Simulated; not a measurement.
# Run report: CmSb, single-point calculation

The run: single-point calculation of CmSb (2 atoms in the cell). Method and program: DFT PBE, spin-orbit coupling, plane waves, PAW.

The structure was built on a prototype by a generator; it need not be a known phase. The run did not end well. Figures and captions count atoms from 1; the log counts them from 0 in places.

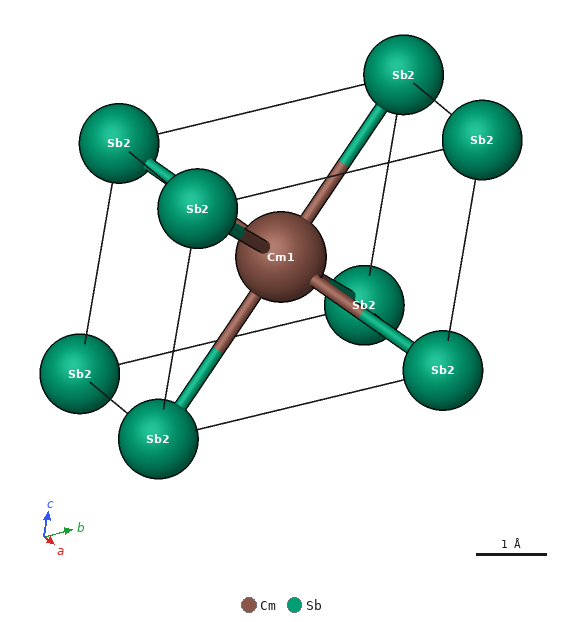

Fig. 1: The structure as given in the input (ball-and-stick view of the reduced cell, seen slightly off an axis; atoms are numbered from 1 in the order of the input).

Input:
```yaml
crystal:
  lattice:
    - [2.2309655769, 1.2880485764, 3.6532113005]
    - [-2.2309655769, 1.2880485764, 3.6532113005]
    - [0.0, -2.5760971527, 3.6532113005]
  atoms:
    - { symbol: Cm, position: [0.5, 0.5, 0.5], spin: 7.0, spin_axis: [1.0, 1.0, 1.0] }
    - { symbol: Sb, position: [0.0, 0.0, 0.0] }
basis:
  ecutwfc: 420
  ecutrho_ratio: 4
kpoints:
  mp_grid: { grid: [10, 10, 10] }
hamiltonian:
  xc: pbe
scf:
  occupations: { method: gaussian, width: 0.05 }
output:
  forces: true
  stress: true
  eigenvalues: true
  populations: true
  hubbard: { sites: [{ species: Cm, l: f }] }
  dos: { projected: true, de: 0.02 }
magnetization:
  noncollinear: true
  spin_orbit: true
```

Hardware: 2 threads of Arm Neoverse V1, 24 GiB of memory available, shared host.

Command:
```bash
dft run input.yaml --threads 2 --pin off --max-ram 3072MiB --backend cpu --events-out ev --progress --plain --runs-dir out
```

Log:
```
Warning: output.stress: scf.convergence.dr2_threshold = 1e-7 eV (the SCF's general default) is looser than the 2e-10 eV advised for a printed stress (1e-10 eV for each atom of the cell: 2). What an SCF threshold leaves in a stress goes as its square root, and in the free energy as the threshold itself, and one threshold admits the most on a small cell: of the crystals measured, under no hybrid functional and no lock of the moments, on runs that ended without the residual-converged pass, on stresses that held no estimate of that error, the worst erred by over 100 MPa in a component at 1e-7 eV an atom and by under 5 at 1e-10. Set scf.convergence.dr2_threshold to 2e-10 eV or tighter. The threshold is an SCF's pass mark: one that does not reach it within its budget of iterations ends unconverged, or closes short of it on a stop that the run arms, and scf.convergence.dr2_threshold's page says what that costs each kind of run
Cm: projections on atomic orbitals take those of the free atom [Xe 4f14 5d10] 5f7 6s2 6p6 6d1 7s2, of charge +0.00 (hamiltonian.pseudopotentials.projection_atoms); the dataset's partial waves leave at most 2.6e-5 of an orbital's norm unspanned inside its sphere
band count auto-derived: 46, from the close of a first SCF at 42 (N_el = 33.0; filled up to band 33; 42 by the electrons, moments and atoms)
Engine: dft, aarch64-unknown-linux-gnu
Pseudopotentials: kind: paw_fr
Pseudopotential: Cm, paw_fr, valence charge 18, recommended cutoff 420 eV (normal), Cm.paw#standard-fr
Pseudopotential: Sb, paw_fr, valence charge 15, recommended cutoff 420 eV (normal), Sb.paw#standard-fr
Functional definition: PBE
  parameter kappa = 0.804
  parameter beta = 0.06672455060314922
  exchange = pbe_x(kappa = kappa, mu = beta*pi^2/3)
  correlation = pbe_c(beta = beta)
Crystal: 2 atoms, lattice volume = 62.987 Å³
Basis set: ecut = 420 eV, 1243 PW (Γ), exchange–correlation on 60×60×60 points (8 copies of the dense FFT grid, shifted against one another)
Bands: 42, of which v1, the nominal top of the filled ones, is band 33 counted from 1 (32 counted from 0)
Symmetry: 2 space group operations
Magnetic group: BNS 2.4 (UNI 4), of the structure as read, at distance tolerance 4.0e-5 Å
k-points: 504 of 1000
Projection manifold: j_resolved (fully-relativistic pseudo-atomic orbitals)
Non-local potential: Cm, projectors of the file, l = 0: 3, l = 1: 4, l = 2: 4, l = 3: 6
Non-local potential: Sb, projectors of the file, l = 0: 2, l = 1: 4, l = 2: 4, l = 3: 4
PAW form: soft (Blöchl's): semilocal exchange-correlation on the pseudo side does not see the compensation charge
PAW one-centre angular grid: Cm, 590 points (default); XC on 64 Gauss nodes
PAW one-centre angular grid: Sb, 590 points (default); XC on 96 Gauss nodes
Initial density: superposition of atomic densities (chi_scale 0.1, normalization cell, long waves kept (reshape's long-wave potential 0.00 eV rms))
Starting moments: Σ|m| = 7 μB on 1 of 2 sites
Initial wavefunctions: pseudopotential atomic-orbital guess
Functional: x = pbe(κ = 0.804, μ = 0.2195149727645171), c = pbe(β = 0.06672455060314922)
SCF iter   1: F=—  HF=-22794.706454 eV  |F-HF|=—  |Δ(HF+E_count)|=         —  Δρ=8.93e-2  dr2=2.46e0  dr2_m=3.43e0  ethr=3.10e-3  |M|=6.19e0 ∫|m|=6.31e0 μB  |m|>n=0.0e0 m-floor=0.0e0 τ_xc=1.7e-15 mc-row=0.0e0  β_m=0.30  ⟨swp⟩=6.9  Hψ=97455  notcnv=0
preconditioner: auto → Kerker (q_TF=auto, 2.450 Å⁻¹)  [metal: Δε(μ)=0.000 eV  Ē_g=6.916 eV  σ=0.050 eV  W_gap=0.00  n_scr=14 (ndim 8)  ℏωp=20.4 eV  f_vac=0.000  D(μ)=6.17/eV (n_scr^D=64)]
spin=Noncollinear: Kerker preconditioning applied to the charge; magnetization (m_x, m_y, m_z) channels mix plain (no charge-response kernel on spin).
SCF iter   2: F=—  HF=-22794.942368 eV  |F-HF|=—  |Δ(HF+E_count)|=   2.36e-1  Δρ=8.12e-2  dr2=1.28e-1  dr2_m=2.85e0  ethr=3.10e-3  |M|=6.57e0 ∫|m|=6.75e0 μB  |m|>n=0.0e0 m-floor=0.0e0 τ_xc=4.7e-3 mc-row=0.0e0  β_m=1.00  ⟨swp⟩=2.6  Hψ=38333  notcnv=0  defer=730
SCF iter   3: F=—  HF=-22793.987044 eV  |F-HF|=—  |Δ(HF+E_count)|=   9.55e-1  Δρ=1.31e-2  dr2=7.88e-2  dr2_m=2.54e-2  ethr=3.87e-4  |M|=6.52e0 ∫|m|=6.68e0 μB  |m|>n=0.0e0 m-floor=0.0e0 τ_xc=6.5e-3 mc-row=0.0e0  β_m=1.00  ⟨swp⟩=3.0  Hψ=56090  notcnv=0  defer=706
SCF iter   4: F=—  HF=-22794.695128 eV  |F-HF|=—  |Δ(HF+E_count)|=   7.08e-1  Δρ=4.59e-3  dr2=1.53e-2  dr2_m=9.01e-3  ethr=2.39e-4  |M|=6.57e0 ∫|m|=6.73e0 μB  |m|>n=0.0e0 m-floor=0.0e0 τ_xc=8.0e-3 mc-row=0.0e0  β_m=1.00  ⟨swp⟩=2.7  Hψ=45058  notcnv=0  defer=695
SCF iter   5: F=—  HF=-22795.089849 eV  |F-HF|=—  |Δ(HF+E_count)|=   3.95e-1  Δρ=2.24e-3  dr2=5.37e-3  dr2_m=2.15e-3  ethr=4.62e-5  |M|=6.60e0 ∫|m|=6.76e0 μB  |m|>n=0.0e0 m-floor=0.0e0 τ_xc=8.9e-3 mc-row=0.0e0  β_m=1.00  ⟨swp⟩=2.0  Hψ=40999  notcnv=0  defer=691
SCF iter   6: F=—  HF=-22795.317865 eV  |F-HF|=—  |Δ(HF+E_count)|=   2.28e-1  Δρ=1.44e-3  dr2=4.18e-4  dr2_m=8.86e-4  ethr=1.63e-5  |M|=6.62e0 ∫|m|=6.78e0 μB  |m|>n=0.0e0 m-floor=0.0e0 τ_xc=9.3e-3 mc-row=0.0e0  β_m=0.30  ⟨swp⟩=2.0  Hψ=41240  notcnv=0  defer=689
Mixer restart at iter 6: flushing history
spin-set hold released at iteration 6 (site moments contracting): the magnetisation degrees of freedom join the quasi-Newton model from the next iteration; the mixer history was flushed
SCF iter   7: F=—  HF=-22795.439892 eV  |F-HF|=—  |Δ(HF+E_count)|=   1.22e-1  Δρ=1.46e-3  dr2=3.69e-4  dr2_m=8.97e-4  ethr=1.27e-6  |M|=6.63e0 ∫|m|=6.79e0 μB  |m|>n=0.0e0 m-floor=0.0e0 τ_xc=9.4e-3 mc-row=0.0e0  β_m=0.65  ⟨swp⟩=3.0  Hψ=53869  notcnv=0  defer=680
SCF iter   8: F=—  HF=-22795.560372 eV  |F-HF|=—  |Δ(HF+E_count)|=   1.20e-1  Δρ=7.45e-4  dr2=3.77e-4  dr2_m=2.30e-4  ethr=1.12e-6  |M|=6.66e0 ∫|m|=6.83e0 μB  |m|>n=0.0e0 m-floor=0.0e0 τ_xc=9.3e-3 mc-row=0.0e0  β_m=0.70  ⟨swp⟩=3.0  Hψ=52754  notcnv=0  defer=680
SCF iter   9: F=—  HF=-22795.560444 eV  |F-HF|=—  |Δ(HF+E_count)|=   7.14e-5  Δρ=3.13e-4  dr2=1.46e-5  dr2_m=3.80e-5  ethr=1.12e-6  |M|=6.66e0 ∫|m|=6.83e0 μB  |m|>n=0.0e0 m-floor=0.0e0 τ_xc=9.3e-3 mc-row=0.0e0  β_m=0.72  ⟨swp⟩=2.0  Hψ=40972  notcnv=0  defer=687
SCF iter  10: F=—  HF=-22795.560459 eV  |F-HF|=—  |Δ(HF+E_count)|=         —  Δρ=4.07e-4  dr2=7.72e-6  dr2_m=4.62e-5  ethr=4.43e-8  |M|=6.66e0 ∫|m|=6.84e0 μB  |m|>n=0.0e0 m-floor=0.0e0 τ_xc=9.3e-3 mc-row=0.0e0  β_m=0.72  ⟨swp⟩=3.7  Hψ=63142  notcnv=0  defer=687
SCF iter  11: F=—  HF=-22795.560472 eV  |F-HF|=—  |Δ(HF+E_count)|=   1.22e-5  Δρ=2.20e-4  dr2=5.06e-6  dr2_m=1.34e-5  ethr=2.34e-8  |M|=6.66e0 ∫|m|=6.84e0 μB  |m|>n=0.0e0 m-floor=0.0e0 τ_xc=9.3e-3 mc-row=0.0e0  β_m=0.86  ⟨swp⟩=3.2  Hψ=47451  notcnv=0  defer=687
SCF iter  12: F=—  HF=-22795.560479 eV  |F-HF|=—  |Δ(HF+E_count)|=   7.09e-6  Δρ=1.44e-4  dr2=1.12e-6  dr2_m=5.54e-6  ethr=1.53e-8  |M|=6.66e0 ∫|m|=6.84e0 μB  |m|>n=0.0e0 m-floor=0.0e0 τ_xc=9.3e-3 mc-row=0.0e0  β_m=0.93  ⟨swp⟩=2.0  Hψ=37247  notcnv=0  defer=688
```

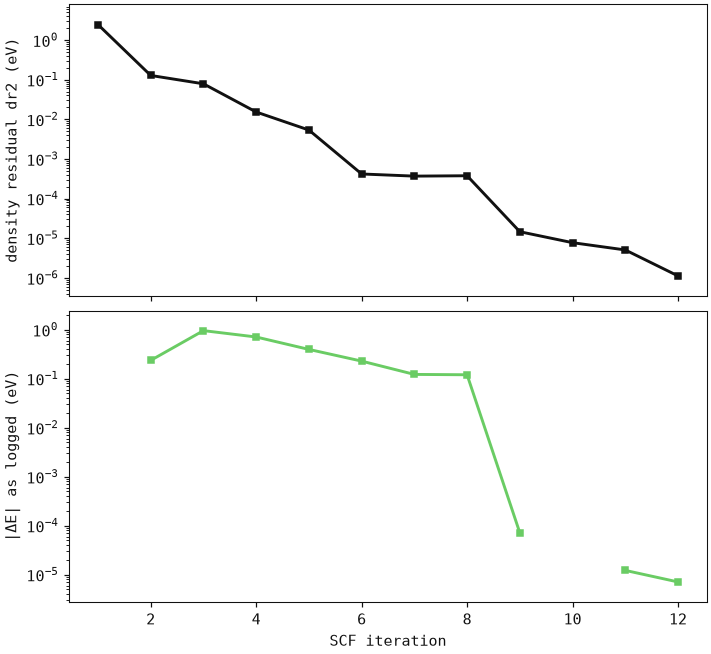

Fig. 2: Convergence of the self-consistent field: density residual dr2 and size of the energy change against the SCF iteration. The run ended after 12 iterations.

Outcome:

```csv
quantity,value
outcome,stopped at the time limit
space group (tolerance 0.01 Å),R-3m (166)
wall time,4.5 min (CPU time 9 min)
peak memory,2.1 GiB
```

Diagnosis:

The run was cut off by its time limit, so the output is incomplete. Warnings of the run: the SCF threshold is looser than advised for the printed stress.
